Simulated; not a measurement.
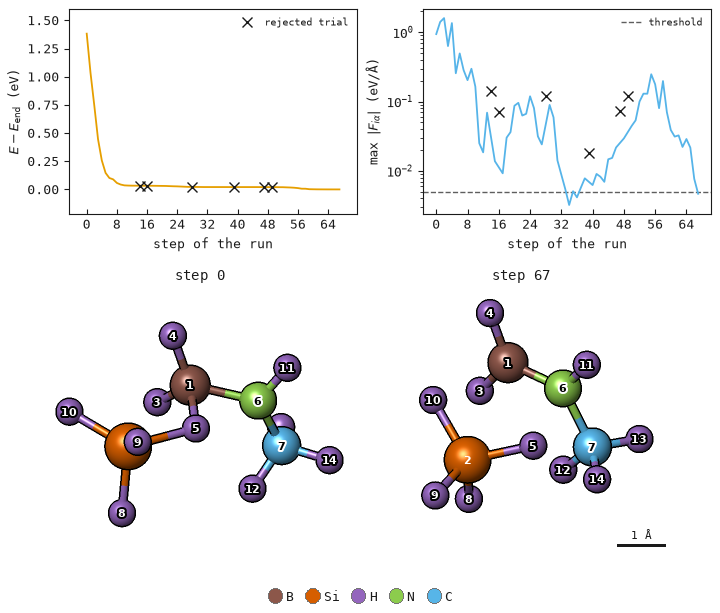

First and last geometry of a relaxation of CH10BNSi (started from a transition state, displaced along its imaginary mode), with the history of the run. The picture is a ball-and-stick view, seen at a tilt.

Method: RKS PBE0-D4/def2-TZVP. Set-up: force threshold 0.005 eV/Å; at most 200 steps.

Read the history and describe the run.

Answer. It converged. H5 moves most after the best rigid fit: 1.53 Å. By element the largest moves are H 1.53 Å, B 1.08 Å, Si 0.76 Å, N 0.63 Å, C 0.23 Å. Near-neighbour distances that change, for instance: B1–H5 1.346 → 3.852 Å, B1–Si2 2.324 → 3.702 Å, B1–N6 1.476 → 1.384 Å, Si2–H5 1.546 → 1.486 Å. Bonds break: B1–H5 (1.35 → 3.85 Å). Bond angles that change, for instance: H5–Si2–H10 125.7° → 109.8°, H5–Si2–H9 97.6° → 108.9°, H3–B1–H4 113.5° → 122.3°. Among other motions, groups turn about N6–C7 by about 35°. Over 61 accepted moves (67 points after the start) the energy falls by 1.382 eV. Largest force component: 0.94 eV/Å at the start, 0.0047 eV/Å at the end. The line search rejected the trial steps at points 14, 16, 28, 39, 47, 49 of the run, counted from 0. The forces were under the threshold at step 34 (counted from 0), but the run went on from there. The run took 3 min on 4 threads of Arm Neoverse V1, on a shared host.
